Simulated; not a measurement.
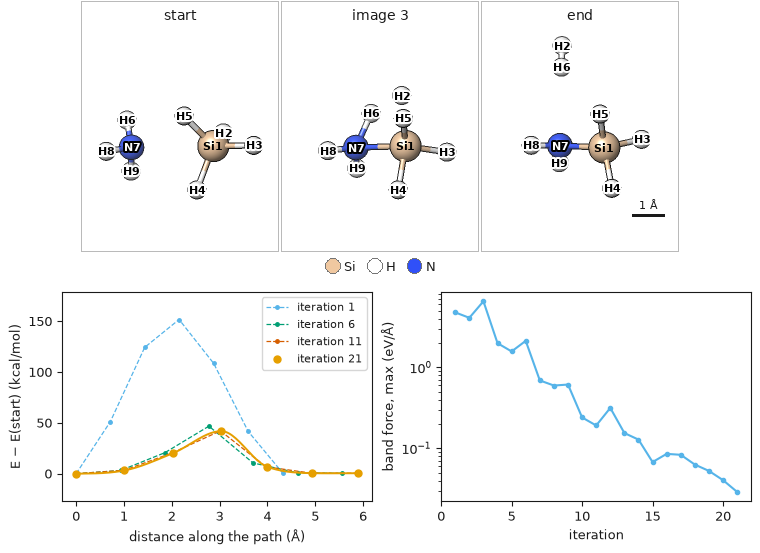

NEB run on SiNH7, made up of SiH4 and NH3. Images are numbered from 0 (start) to 6 (end). The plot follows the band through its iterations. A ball-and-stick model, seen at a tilt.

All numbers below come from an electronic-structure code, RKS PBE0-D4/def2-SVP.

Input
```yaml
crystal:
  periodic: [false, false, false]
  atoms:
    - {symbol: Si, position_ang: [0.314965, -0.248460, 1.391548]}
    - {symbol: H, position_ang: [1.380690, -0.884931, 0.580663]}
    - {symbol: H, position_ang: [0.640291, -0.503973, 2.827195]}
    - {symbol: H, position_ang: [-1.010832, -0.857485, 1.127363]}
    - {symbol: H, position_ang: [0.288872, 1.221975, 1.203018]}
    - {symbol: H, position_ang: [0.455170, 0.641415, -2.015262]}
    - {symbol: N, position_ang: [-0.342940, 0.270032, -1.514648]}
    - {symbol: H, position_ang: [-1.097165, 0.938960, -1.610675]}
    - {symbol: H, position_ang: [-0.629151, -0.577534, -1.989202]}
basis:
  gaussian: {orbitals: def2-SVP}
hamiltonian: {xc: pbe0, dispersion: d4}
neb:
  images: 5
  climbing: true
  max_iterations: 40
  initial_path: idpp
  final_atoms:
    - {symbol: Si, position_ang: [-0.744488, -0.070868, 0.971698]}
    - {symbol: H, position_ang: [2.923488, 0.130780, -1.135352]}
    - {symbol: H, position_ang: [-0.040662, -1.286772, 1.453959]}
    - {symbol: H, position_ang: [-2.162529, -0.162036, 1.432218]}
    - {symbol: H, position_ang: [-0.155578, 1.149142, 1.580889]}
    - {symbol: H, position_ang: [2.179835, 0.114901, -1.049914]}
    - {symbol: N, position_ang: [-0.515518, 0.029400, -0.732623]}
    - {symbol: H, position_ang: [-0.777673, 0.873565, -1.216565]}
    - {symbol: H, position_ang: [-0.706975, -0.778113, -1.304309]}
```

Launched with:
```bash
dft run in.yaml --threads 2 --pin off --events-out ev --progress --plain --max-ram 4352MiB
```

> Did the band converge, and can the barrier be trusted?

The run is converged, with reservations. The band converged in 21 iterations. The largest component of the band force went from 4.8 to 0.029 eV/Å. The climbing image converged on the top of the path. The largest force component is 0.41 eV/Å at the start and 0.54 eV/Å at the end; unless such forces sit on atoms held in place, that end is no minimum, and the barrier measured from it can be far off. The first iteration put the highest image at 151.7 kcal/mol. Forward barrier 41.9 kcal/mol, backward barrier 41.4 kcal/mol, with image 3 at the top; the reaction energy is +0.5 kcal/mol.

Limits of the set-up: the start holds two separate molecules, 2.9 Å apart at their closest, whose relative position is a soft coordinate.

Cost: the run behind this (9 atoms in its input) took 65 s of wall time on 2 threads of Intel Xeon 6975P-C. The host was shared with other jobs. The program was a development build.
